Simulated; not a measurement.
```xyz
12

C    -2.6912   -1.0728    0.2938
C    -1.8852   -1.7735   -0.5285
C    -0.9031   -0.9983   -1.3323
C    -0.9014    0.3399   -1.1708
O    -1.8472    1.6092    1.4051
Si   -2.2744    0.7421    0.0465
H    -1.1290    1.2416    1.9286
H    -3.3867    1.5260   -0.5566
H    -3.4490   -1.5533    0.9161
H    -1.9227   -2.8640   -0.6338
H    -0.2322   -1.5296   -2.0173
H    -0.2231    0.9930   -1.7238
```

Geometry: PBE0-D3(BJ)/def2-SVP.

All numbers below come from isolated molecule in a Gaussian basis; Kohn-Sham density functional theory, functional PBE0.

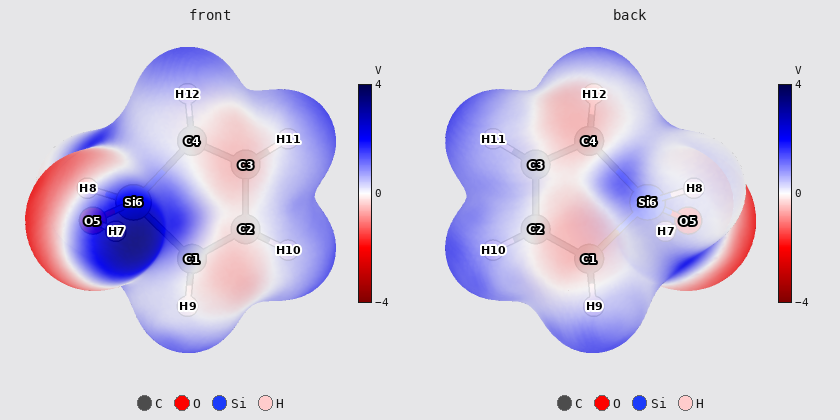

C$_{4}$H$_{6}$OSi. The molecular electrostatic potential painted on the density surface at 0.004 e/bohr³, seen from the front and from behind; the colour scale runs from red (negative) to blue (positive).

Q: Which sites attract a positive test charge, and which a negative one?

A: A positive charge is drawn to the negative regions and a negative charge to the positive ones. The most negative region (about −1.6 V, or −37 kcal/mol for a unit charge) lies over O5, the most positive (about +3.3 V, or +76 kcal/mol for a unit charge) over H7. O5 is a likely acceptor of a hydrogen bond.

Q: What dipole moment does the calculation give?

A: Its dipole moment is 1.94 D.

Cost: the run behind this (12 atoms in its input) took 4.2 s of wall time on 2 threads of Intel Xeon 6975P-C (Granite Rapids). Launch command: `dft run input.yaml --threads 2 --pin off --max-ram 5220MiB --events-out events.jsonl --progress --plain --runs-dir runs`. The host was shared with other jobs. The program was a development build.
